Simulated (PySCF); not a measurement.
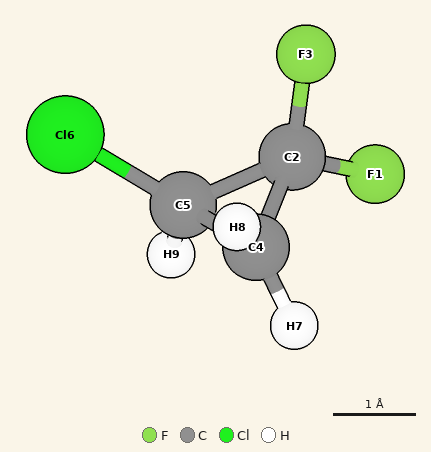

This is the input geometry for a relaxation of C₃H₃ClF₂. Style: ball-and-stick. Shown at a tilt.

The start comes from MMFF94s.

Method: PySCF, PBE0-D3(BJ)/def2-SVP geometry optimisation, gas phase.

```xyz
9

F     1.7163   -0.7411   -0.7256
C     0.7791   -0.2294    0.1428
F     1.3645   -0.1589    1.3854
C    -0.6401   -0.6448    0.0178
C    -0.2176    0.7644   -0.3182
Cl   -0.7357    2.0677    0.7154
H    -0.8935   -1.3063   -0.7992
H    -1.1838   -0.8213    0.9362
H    -0.1891    1.0696   -1.3546
```

**Where does the relaxation end?**

The largest moves after the best rigid fit, 0.062 Å, are those of F1 and F3. By element the largest moves are F 0.062 Å, Cl 0.055 Å, H 0.036 Å, C 0.030 Å. Among the contacts that change: C2–F3 1.375 → 1.329 Å, F1–C2 1.376 → 1.336 Å, C4–C5 1.509 → 1.525 Å, C4–H7 1.081 → 1.093 Å. Bond angles that change, for instance: F1–C2–F3 107.4° → 110.4°, F3–C2–C5 122.2° → 119.7°, F1–C2–C5 120.8° → 118.4°. Over 7 geometry steps the energy falls by 11.9 kJ/mol. The largest force component goes from 1.7 to 0.015 eV/Å. The run took roughly 30 core-seconds on a shared host.

Step by step:

| step | E − E(0), kJ/mol | largest force component, eV/Å |
| --- | --- | --- |
| 0 | 0.00 | 1.6975 |
| 1 | -3.99 | 0.9498 |
| 2 | -9.82 | 0.3750 |
| 3 | -11.26 | 0.3138 |
| 4 | -11.71 | 0.1733 |
| 5 | -11.84 | 0.0738 |
| 6 | -11.87 | 0.0280 |
| 7 | -11.89 | 0.0153 |

Final geometry:

```xyz
9

F     1.6901   -0.6856   -0.7203
C     0.7802   -0.2437    0.1521
F     1.3161   -0.1274    1.3632
C    -0.6287   -0.6721    0.0162
C    -0.2114    0.7579   -0.3109
Cl   -0.6863    2.0695    0.7385
H    -0.9065   -1.3189   -0.8199
H    -1.1812   -0.8193    0.9477
H    -0.1722    1.0397   -1.3666
```

The end point in the same view:

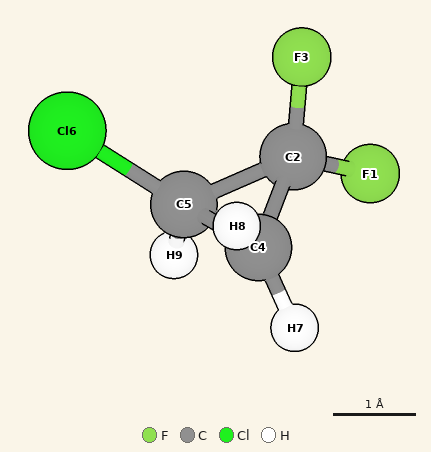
